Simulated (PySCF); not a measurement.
Sb2

```xyz
2

Sb    0.0000    0.0000   -1.2370
Sb    0.0000    0.0000    1.2370
```

Core potentials replace the inner electrons of Sb.

These are results of PBE0/cc-pVTZ(-PP), non-relativistic Hamiltonian with scalar-relativistic core potentials where named, at a bond length of 2.474 Å in PySCF 2.14.0, not measurements.

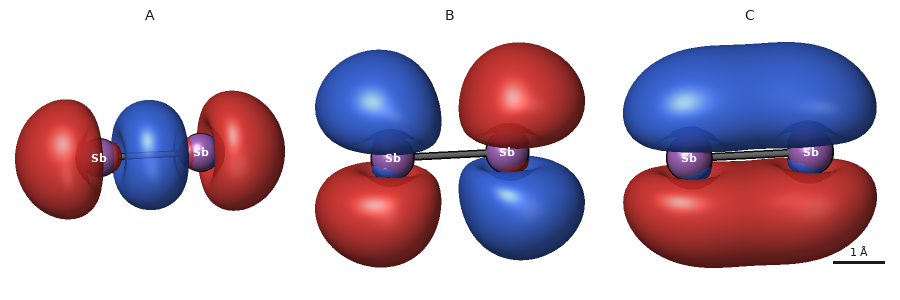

Figure 1. Three frontier orbitals, each drawn at the value that holds 80 % of its norm (red and blue are the two phases), in no order; of a degenerate pair one member is drawn.

Name the orbitals and rank them from lowest to highest energy.

Orbital A: σg, occupied, −7.06 eV; with no node between the nuclei.
Orbital C: πu, occupied, −6.59 eV; with no node between the nuclei, bonding.
Orbital B: πg, empty, −2.85 eV; antibonding, with a node between the atoms.

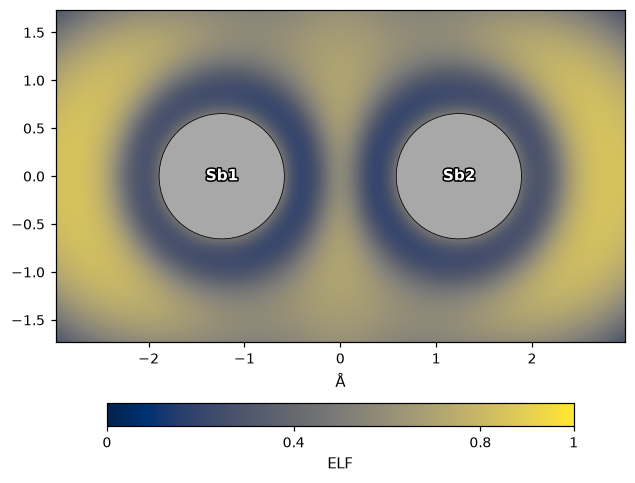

Figure 2. Electron localisation function on a plane that holds the molecular axis. Grey discs cover the atomic cores.

Interpret the plot.

- The plane passes through Sb nuclei.
- Sb–Sb (2.47 Å): the ELF reaches about 0.55 near the midpoint.

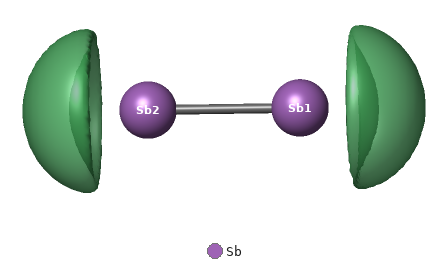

Figure 3. Isosurface of the ELF at 0.75 (green), seen from one side. Only the valence region is drawn (cores and ρ < 0.01 e/Å³ removed).

Where are the electrons localised?

The ELF exceeds this value in two lobes on Sb, pointing away from the bonds (lone pairs).
